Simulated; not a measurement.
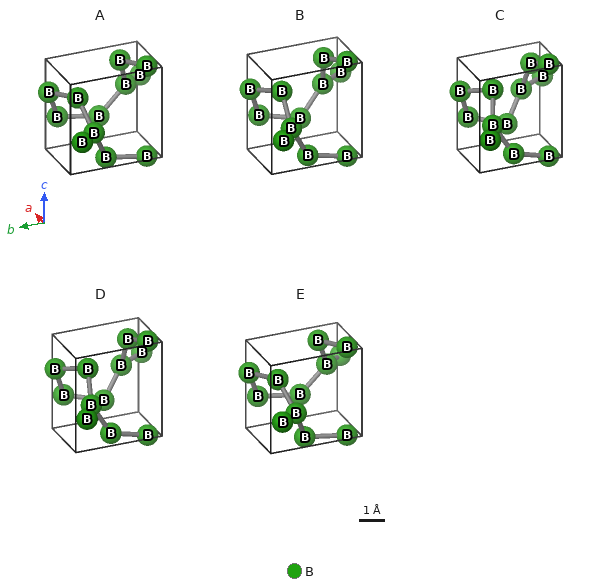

5 geometries from one relaxation of solid B (a generated structure, set up in P3_221) (coarse preliminary run), in shuffled order. The picture is a ball-and-stick view of the cell of the calculation, seen from a free direction.

Method: DFT PBE, scalar-relativistic, plane waves, PAW. Settings: plane-wave cutoff 420 eV; k-point mesh 6 × 6 × 4; occupations gaussian; smearing width 0.1 eV; no spin polarisation; cell and atoms relaxed; force threshold 0.04 eV/Å; at most 70 steps.

Put them in the order of the run, from the start to the converged end.

C, D, B, A, E. They are steps 0, 1, 2, 3, 9, at +705 meV per atom, +428 meV per atom, +184 meV per atom, +34.4 meV per atom relative to the last. The largest moves relative to the cell, 0.52 Å, are those of B atoms. The volume changes by +17.6 %, with a = b 4.485 → 4.978 Å (+11.0 %), c 3.834 → 3.660 Å (−4.5 %). Some distances before and after: B–B 2.296 → 1.760 Å, B–B 1.607 → 1.760 Å, B–B 1.612 → 1.652 Å. Among the angles between lasting bonds that change: B–B–B 91.2° → 60.0°, B–B–B 101.6° → 132.4°, B–B–B 136.9° → 109.7°. The space group (tolerance 0.01 Å) goes from P3_221 (No. 154) to R32 (No. 155). Over 7 accepted moves (9 points after the start) the energy falls by 705 meV per atom. The largest force component goes from 1.1 to 0.0043 eV/Å. Pressure: 39.96 GPa at the start and −0.04 GPa at the end. The SCF was repeated twice at an unchanged geometry on a basis and grid sized afresh for the cell, which shifted the energy by 7.6 meV per atom at most.

Limits of the set-up: the k-point mesh is coarse for a cell with partly filled bands.

Time and hardware: the PBE cell relaxation behind this (9 atoms in its input) needed 24 s of wall time on one thread of AMD EPYC 9R14 (Zen 4), with a peak memory of 0.37 GiB. The command was `dft run input.yaml --threads 1 --pin off --max-ram 2560MiB --backend cpu --events-out ev --progress --plain --runs-dir out`. The host was shared, and the program was a development build.
